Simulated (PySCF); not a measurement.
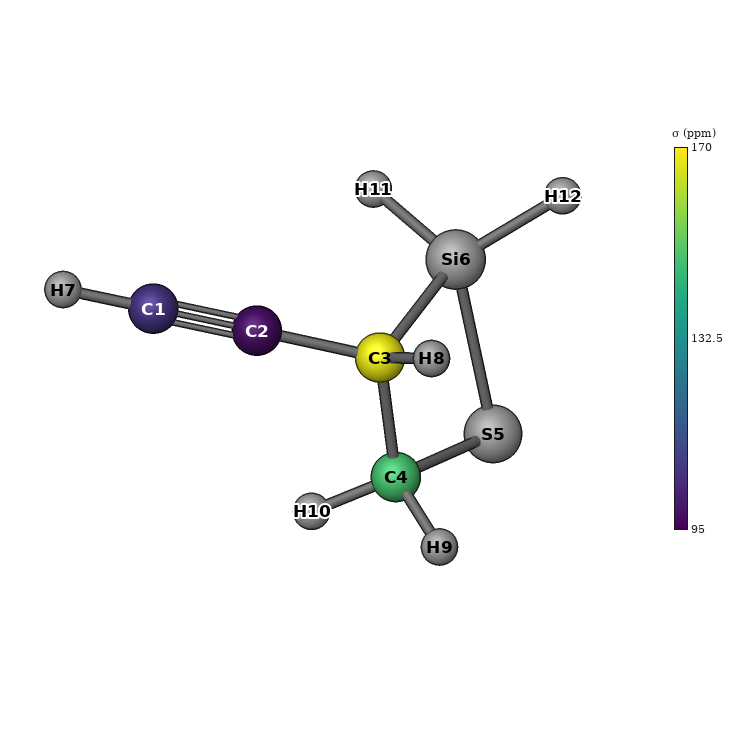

Atoms are coloured by their isotropic NMR shieldings (C only, the others grey). The computed structure is the end point of a GFN2-xTB optimisation. No frequency run is at hand to confirm it as a minimum. Properties computed with GIAO PBE0/pcSseg-1 NMR shielding, non-relativistic, gas phase (PySCF 2.14.0).

Q: Which C atom is the most shielded (lowest chemical shift)?

A: C3 (167.4 ppm).

Q: Which C atom is the least shielded (highest chemical shift)?

A: C2 (98.1 ppm).

Q: How wide is the range of C shifts?

A: 69.3 ppm.

Give the isotropic NMR shieldings of the C atoms atom by atom.

| atom | σ (ppm) |
| --- | --- |
| C1 | 106.5 |
| C2 | 98.1 |
| C3 | 167.4 |
| C4 | 148.3 |

The geometry is semi-empirical. Around Si such bond lengths and angles can be off by a tenth of an ångström or more and by several degrees, and values that hang on the shape move with them.

Cost: the PBE0/pcSseg-1 NMR shielding run behind this (12 atoms in its input) took 37 s of wall time on one thread of Arm Neoverse N1, with a peak memory of 0.7 GiB. The host was shared with other jobs, which can slow a run.
